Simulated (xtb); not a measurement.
## Run report: CH$_{4}$Cl$_{3}$NSn, molecular dynamics (part 1 of 3)

System: CH$_{4}$Cl$_{3}$NSn (SnCl3(NHMe)), multiplicity 3.
Method: GFN2-xTB, ALPB solvent acetone (xtb 6.7.1).

The run did not end well. The dynamics carries a metadynamics bias.

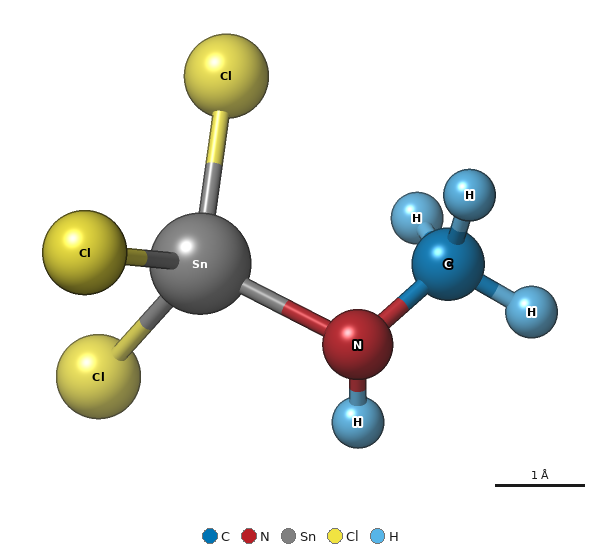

Fig. 1: The structure as given in the input (ball-and-stick view, seen on its broad side). Sticks mark near contacts. Bond lengths as drawn: Cl–Sn 2.33 to 2.35 Å, C–H 1.10 to 1.12 Å, C–N 1.46 Å, H–N 1.05 Å and N–Sn 2.07 Å.

The input:
```python
import subprocess
from rdkit import Chem
from rdkit.Chem import AllChem

molecule = Chem.AddHs(Chem.MolFromSmiles("C[NH][Sn]([Cl])([Cl])[Cl]"))
AllChem.EmbedMolecule(molecule, randomSeed=991)
Chem.MolToXYZFile(molecule, "mol.xyz")
run = subprocess.run(["xtb", "mol.xyz", "--metadyn", "10", "--chrg", "0", "--uhf", "2", "--alpb", "acetone", "--etemp", "1", "--input", "xcontrol"], capture_output=True, text=True)
print(run.stdout)
```

File xcontrol:
```
$md
   temp=500
   time=0.3
   step=1
   dump=15
   hmass=1
   shake=0
$metadyn
   kpush=0.05
   alp=1.0
$scc
   guess=gasteiger
$gbsa
   gbsagrid=extreme
$wall
   potential=logfermi
   sphere: 9.7, all
$end
```

File mol.xyz:
```
10

C     -1.460098    0.106919    0.119406
N     -0.407039    0.749606   -0.665532
Sn     1.350577   -0.047217    0.096099
Cl     2.427172   -1.361081   -1.526266
Cl     2.760553    1.736110    0.645550
Cl     1.002960   -1.403679    1.964442
H     -2.413835    0.100463   -0.443732
H     -1.156407   -0.925968    0.414948
H     -1.666609    0.654073    1.051427
H     -0.437275    0.390774   -1.656341
```

Machine: 1 thread of Arm Neoverse N1, 98 GiB of memory available, shared host.

Run as:
```bash
python job.py
```

Output:
```
* xtb version 6.7.1
   ID    Z sym.   atoms
    1    6 C      1
    2    7 N      2
    3   50 Sn     3
    4   17 Cl     4-6
    5    1 H      7-10
spherical wallpotential with radius    5.1330194 Å

           -------------------------------------------------
          |                Calculation Setup                |
           -------------------------------------------------

          program call               : xtb mol.xyz --metadyn 10 --chrg 0 --uhf 2 --alpb acetone --etemp 1 --input xcontrol
          coordinate file            : mol.xyz
          omp threads                :                     1

molecular fragmentation (1/2 indicates fragments):
1111121121
# atoms in fragment 1/2:     8     2
 fragment masses (1/2) :      218.66       36.46
CMA distance (Bohr)    :   4.865
constraining FC (au)   :  0.0500

using GFN CN
 sum q :  0.1776357D-14
 point charge moment (au)
     X       Y       Z
  -0.1845  -0.1123  -0.0532  total (Debye):    0.565

           -------------------------------------------------
          |                 G F N 2 - x T B                 |
           -------------------------------------------------

      * Hamiltonian:
        H0-scaling (s, p, d)           1.850000    2.230000    2.230000
        zeta-weighting                 0.500000
      * Dispersion:
        s8                             2.700000
        a1                             0.520000
        a2                             5.000000
        s9                             5.000000
      * Repulsion:
        kExp                           1.500000    1.000000
        rExp                           1.000000
      * Coulomb:
        alpha                          2.000000
        third order                    shell-resolved
        anisotropic                    true
        a3                             3.000000
        a5                             4.000000
        cn-shift                       1.200000
        cn-exp                         4.000000
        max-rad                        5.000000

      * Solvation model:               ALPB
        Solvent                        acetone
        Parameter file                 internal GFN2-xTB/ALPB
        Dielectric constant                2.0700E+01
        Reference state                gsolv [1 M gas/solution]
        Free energy shift                  5.9241E-03 Eh       3.7175E+00 kcal/mol
        Temperature                        5.0000E+02 K
        Density                            7.9000E-01 kg/L
        Solvent mass                       5.8080E+01 g/mol
        Interaction kernel             P16
        Born radius scaling (c1)           1.8274E+00
        Born radii integrator          GBOBC
        Born offset                        0.0000E+00 a0       0.0000E+00 AA
        H-bond correction              true
        Ion screening                  false
        Surface tension                    1.0000E-05 Eh       1.5569E+01 dyn/cm
        Grid points                              5810 per atom

          ...................................................
          :                      SETUP                      :
          :.................................................:
          :  # basis functions                  52          :
          :  # atomic orbitals                  48          :
          :  # shells                           20          :
          :  # electrons                        38          :
          :  max. iterations                   250          :
          :  Hamiltonian                  GFN2-xTB          :
          :  restarted?                      false          :
          :  GBSA solvation                   true          :
          :  PC potential                    false          :
          :  electronic temp.            1.0000000     K    :
          :  accuracy                    1.0000000          :
          :  -> integral cutoff          0.2500000E+02      :
          :  -> integral neglect         0.1000000E-07      :
          :  -> SCF convergence          0.1000000E-05 Eh   :
          :  -> wf. convergence          0.1000000E-03 e    :
          :  Broyden damping             0.4000000          :
          :  net charge                          0          :
          :  unpaired electrons                  2          :
          ...................................................

 iter      E             dE          RMSdq      gap      omega  full diag
   1    -22.8264974 -0.228265E+02  0.606E+00    5.01       0.0  T
   2    -22.7182569  0.108240E+00  0.850E+00    6.64       1.0  T
   3    -22.8959750 -0.177718E+00  0.609E+00    6.33       1.0  T
   4    -22.8633860  0.325890E-01  0.553E+00    6.01       1.0  T
   5    -22.9165463 -0.531603E-01  0.349E+00    6.12       1.0  T
   6    -22.8904523  0.260940E-01  0.352E+00    5.96       1.0  T
   7    -22.9372982 -0.468459E-01  0.179E+00    6.04       1.0  T
   8    -22.9401395 -0.284124E-02  0.150E+00    6.07       1.0  T
   9    -22.9432976 -0.315809E-02  0.813E-01    6.12       1.0  T
  10    -22.9436028 -0.305204E-03  0.565E-01    6.09       1.0  T
  11    -22.9429810  0.621778E-03  0.540E-01    6.18       1.0  T
  12    -22.9442025 -0.122155E-02  0.208E-01    6.17       1.0  T
  13    -22.9441062  0.963472E-04  0.298E-01    6.16       1.0  T
  14    -22.9435128  0.593433E-03  0.405E-01    6.15       1.0  T
  15    -22.9436609 -0.148129E-03  0.365E-01    6.15       1.0  T
  16    -22.9441393 -0.478356E-03  0.190E-01    6.15       1.0  T
  17    -22.9443379 -0.198631E-03  0.431E-02    6.15       1.0  T
  18    -22.9442783  0.596282E-04  0.112E-01    6.15       1.0  T
  19    -22.9443425 -0.642942E-04  0.238E-02    6.15       1.3  T
  20    -22.9443424  0.143496E-06  0.215E-02    6.15       1.5  T
  21    -22.9443439 -0.146289E-05  0.153E-02    6.15       2.1  T
  22    -22.9443443 -0.470200E-06  0.450E-03    6.15       7.0  T
  23    -22.9443444 -0.669169E-07  0.245E-03    6.15      12.9  T
  24    -22.9443444  0.456372E-07  0.345E-03    6.15       9.2  T
  25    -22.9443444 -0.508816E-07  0.152E-03    6.15      20.8  T
  26    -22.9443444 -0.855455E-08  0.528E-04    6.15      59.9  T
  27    -22.9443444 -0.262467E-09  0.257E-04    6.15     123.2  T

   *** convergence criteria satisfied after 27 iterations ***

         #    Occupation            Energy/Eh            Energy/eV
      -------------------------------------------------------------
         1        2.0000           -1.0647632             -28.9737
       ...           ...                  ...                  ...
        14        2.0000           -0.4490556             -12.2194
        15        2.0000           -0.4451769             -12.1139
        16        2.0000           -0.4416169             -12.0170
        17        2.0000           -0.4398991             -11.9703
        18        2.0000           -0.4376093             -11.9080
        19        1.0000           -0.4349915             -11.8367
        20        1.0000           -0.3419136              -9.3039 (HOMO)
        21                         -0.1159625              -3.1555 (LUMO)
        22                         -0.1087404              -2.9590
        23                         -0.0971153              -2.6426
        24                         -0.0633249              -1.7232
        25                         -0.0103251              -0.2810
       ...                                ...                  ...
        48                          0.6554949              17.8369
      -------------------------------------------------------------
                  HL-Gap            0.2259511 Eh            6.1484 eV
             Fermi-level                  NaN Eh               NaN eV

 transition dipole moment (au) for excitation:          19          20
     X       Y       Z
   1.0173  -0.6786   0.2139  total (au/Debye):    1.241   3.155
 dE (eV)             :    2.533
 oscillator strength :  0.13524E+00

 SCC (total)                   0 d,  0 h,  0 min,  0.032 sec
 SCC setup                      ...        0 min,  0.002 sec (  6.578%)
 Dispersion                     ...        0 min,  0.000 sec (  0.186%)
 classical contributions        ...        0 min,  0.000 sec (  0.035%)
 integral evaluation            ...        0 min,  0.002 sec (  6.770%)
 iterations                     ...        0 min,  0.019 sec ( 61.296%)
 molecular gradient             ...        0 min,  0.004 sec ( 12.736%)
 printout                       ...        0 min,  0.004 sec ( 12.338%)

         :::::::::::::::::::::::::::::::::::::::::::::::::::::
         ::                     SUMMARY                     ::
         :::::::::::::::::::::::::::::::::::::::::::::::::::::
         :: total energy             -22.871026278268 Eh    ::
         :: w/o Gsasa/hb/shift       -22.859186544481 Eh    ::
         :: gradient norm              0.116350745183 Eh/a0 ::
         :: HOMO-LUMO gap              6.148443417262 eV    ::
         ::.................................................::
         :: SCC energy               -22.944313334739 Eh    ::
         :: -> isotropic ES            0.005748821931 Eh    ::
         :: -> anisotropic ES         -0.000837992785 Eh    ::
         :: -> anisotropic XC          0.005312595736 Eh    ::
         :: -> dispersion             -0.009455706476 Eh    ::
         :: -> Gsolv                  -0.019147208869 Eh    ::
         ::    -> Gelec               -0.007307475082 Eh    ::
         ::    -> Gsasa               -0.015972979401 Eh    ::
         ::    -> Ghb                 -0.001790895649 Eh    ::
         ::    -> Gshift               0.005924141264 Eh    ::
         :: repulsion energy           0.073287056470 Eh    ::
         :: add. restraining           0.000000000001 Eh    ::
         :: total charge               0.000000000000 e     ::
         :::::::::::::::::::::::::::::::::::::::::::::::::::::

           -------------------------------------------------
          |                Property Printout                |
           -------------------------------------------------

    * Orbital Energies and Occupations

         #    Occupation            Energy/Eh            Energy/eV
      -------------------------------------------------------------
         1        2.0000           -1.0647632             -28.9737
       ...           ...                  ...                  ...
         8        2.0000           -0.5394728             -14.6798
         9        2.0000           -0.5190360             -14.1237
        10        2.0000           -0.4741739             -12.9029
        11        2.0000           -0.4729514             -12.8697
        12        2.0000           -0.4637965             -12.6205
        13        2.0000           -0.4533065             -12.3351
        14        2.0000           -0.4490556             -12.2194
        15        2.0000           -0.4451769             -12.1139
        16        2.0000           -0.4416169             -12.0170
        17        2.0000           -0.4398991             -11.9703
        18        2.0000           -0.4376093             -11.9080
        19        1.0000           -0.4349915             -11.8367
        20        1.0000           -0.3419136              -9.3039 (HOMO)
        21                         -0.1159625              -3.1555 (LUMO)
        22                         -0.1087404              -2.9590
        23                         -0.0971153              -2.6426
        24                         -0.0633249              -1.7232
        25                         -0.0103251              -0.2810
        26                          0.0085080               0.2315
        27                          0.0102273               0.2783
        28                          0.0111355               0.3030
        29                          0.0116220               0.3163
        30                          0.0121780               0.3314
        31                          0.0127711               0.3475
       ...                                ...                  ...
        48                          0.6554949              17.8369
      -------------------------------------------------------------
                  HL-Gap            0.2259511 Eh            6.1484 eV
             Fermi-level                  NaN Eh               NaN eV

     #   Z          covCN         q      C6AA      α(0)
     1   6          3.938    -0.059    21.560     6.598
     2   7          2.583    -0.261    26.786     7.686
     3  50          3.521     0.482   311.318    32.289
     4  17          0.806    -0.232   106.388    15.779
     5  17          0.807    -0.246   106.828    15.811
     6  17          0.807    -0.246   106.842    15.812
     7   1          0.922     0.095     1.834     2.118
     8   1          0.922     0.140     1.461     1.891
     9   1          0.923     0.110     1.696     2.037
    10   1          0.870     0.216     1.024     1.585

 Mol. C6AA /au·bohr⁶  :       3983.402917
 Mol. C8AA /au·bohr⁸  :     213720.230797
 Mol. α(0) /au        :        101.606265

Wiberg/Mayer (AO) data.
largest (>0.10) Wiberg bond orders for each atom

 ---------------------------------------------------------------------------
     #   Z sym  total        # sym  WBO       # sym  WBO       # sym  WBO
 ---------------------------------------------------------------------------
     1   6      3.963 --     2      1.130     7      0.964     9      0.944
                             8      0.851
     2   7      3.086 --     1      1.130    10      0.921     3      0.544
                             5      0.181     6      0.130     4      0.108
     3  50      2.877 --     5      0.767     6      0.760     4      0.755
                             2      0.544
     4  17      1.187 --     3      0.755     6      0.149     5      0.125
                             2      0.108
     5  17      1.227 --     3      0.767     2      0.181     4      0.125
                             6      0.112
     6  17      1.195 --     3      0.760     4      0.149     2      0.130
                             5      0.112
     7   1      0.986 --     1      0.964
     8   1      0.973 --     1      0.851
     9   1      0.987 --     1      0.944
    10   1      0.953 --     2      0.921
 ---------------------------------------------------------------------------

Topologies differ in total number of bonds
Writing topology from bond orders to xtbtopo.mol

molecular dipole:
                 x           y           z       tot (Debye)
 q only:       -2.483       0.088      -0.569
   full:       -2.585       0.014      -0.662       6.782
molecular quadrupole (traceless):
                xx          xy          yy          xz          yz          zz
 q only:       -1.485      -0.189      -1.009      -0.330      -0.399       2.494
  q+dip:       -0.853      -1.993      -2.226       1.074      -0.543       3.079
   full:        0.598      -2.175      -3.090       1.352      -0.688       2.492

           -------------------------------------------------
          | TOTAL ENERGY              -22.871026278268 Eh   |
          | GRADIENT NORM               0.116350745183 Eh/α |
          | HOMO-LUMO GAP               6.148443417262 eV   |
           -------------------------------------------------
           -------------------------------------------------
          |                  Meta Dynamics                  |
           -------------------------------------------------
 trajectories on xtb.trj or xtb.trj.<n>
```

Run time: the xtb run behind this (10 atoms in its input) lasted 3.8 s of wall time on one thread of Arm Neoverse N1. The machine was shared, so the time is rough.
